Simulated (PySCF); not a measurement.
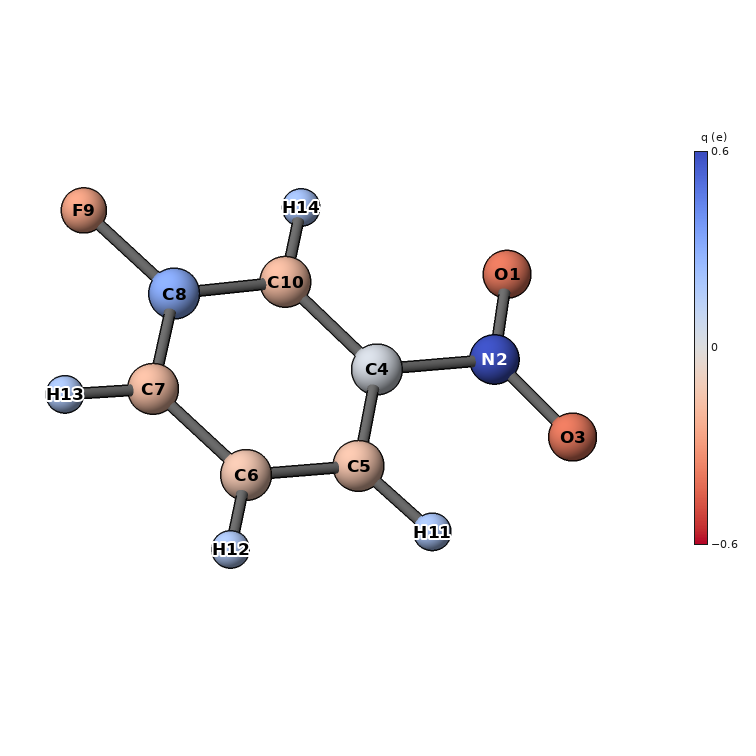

Atoms are coloured by their IAO charges. The computed structure is the end point of a GFN2-xTB optimisation. No frequency run is at hand to confirm it as a minimum. Level of theory: PBE0/pcSseg-1, gas phase (PySCF 2.14.0).

List the IAO charges.

| atom | value (e) |
| --- | --- |
| O1 | −0.38 |
| N2 | 0.58 |
| O3 | −0.38 |
| C4 | 0.03 |
| C5 | −0.15 |
| C6 | −0.14 |
| C7 | −0.17 |
| C8 | 0.30 |
| F9 | −0.26 |
| C10 | −0.18 |
| H11 | 0.19 |
| H12 | 0.17 |
| H13 | 0.18 |
| H14 | 0.20 |

The PBE0/pcSseg-1 NMR shielding run behind this (14 atoms in its input) took 23 s (wall time) on one thread (processor not recorded).
